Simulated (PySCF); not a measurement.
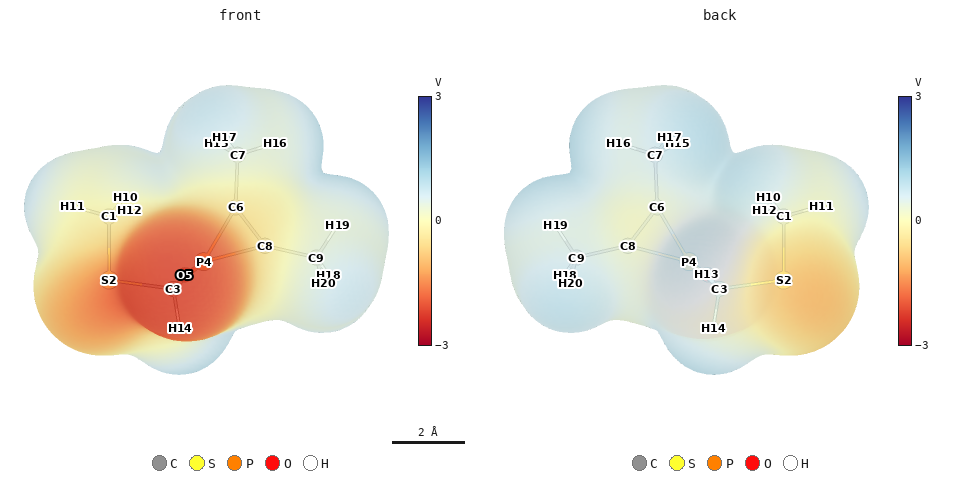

Figure 1: C6H11OPS (SMILES CSCP1(=O)C(C)=C1C). The molecular electrostatic potential painted on the density surface at 0.001 e/bohr³, seen from the front and from behind; red is negative and blue positive.

Geometry: GFN2-xTB.

Theory: PBE0/pcSseg-1, SCF density, gas phase, non-relativistic (PySCF 2.14.0).

```xyz
20

C     2.8029    0.5064   -0.6467
S     2.9963   -1.1917   -0.0578
C     1.3137   -1.4606    0.5496
P     0.1014   -0.9612   -0.7419
O     0.3252   -1.5139   -2.0821
C    -0.7597    0.5702   -0.3420
C    -0.8789    2.0398   -0.3898
C    -1.4913   -0.5159   -0.0214
C    -2.8361   -0.8668    0.4686
H     2.5348    1.1573    0.1823
H     3.7582    0.8075   -1.0649
H     2.0346    0.5212   -1.4218
H     1.1381   -0.9066    1.4711
H     1.2123   -2.5334    0.7245
H    -0.1070    2.5117    0.2185
H    -1.8576    2.3488   -0.0253
H    -0.7545    2.3891   -1.4148
H    -3.3431   -1.4941   -0.2645
H    -3.4250    0.0342    0.6376
H    -2.7696   -1.4315    1.3985
```

Q: Which sites attract a positive test charge, and which a negative one?

A: A positive charge is drawn to the negative regions and a negative charge to the positive ones. The most negative region (about −2.2 V, or −51 kcal/mol for a unit charge) lies over O5, the most positive (about +0.9 V, or +21 kcal/mol for a unit charge) over the H atoms. O5 is a likely acceptor of a hydrogen bond.

Q: What dipole moment does the calculation give?

A: Its dipole moment is 5.14 D.

Cost: the PBE0/pcSseg-1 NMR shielding run behind this (20 atoms in its input) took 48 s on one thread of Arm Neoverse V2, with a peak memory of 1.1 GiB. The host was shared with other jobs, which can slow a run.
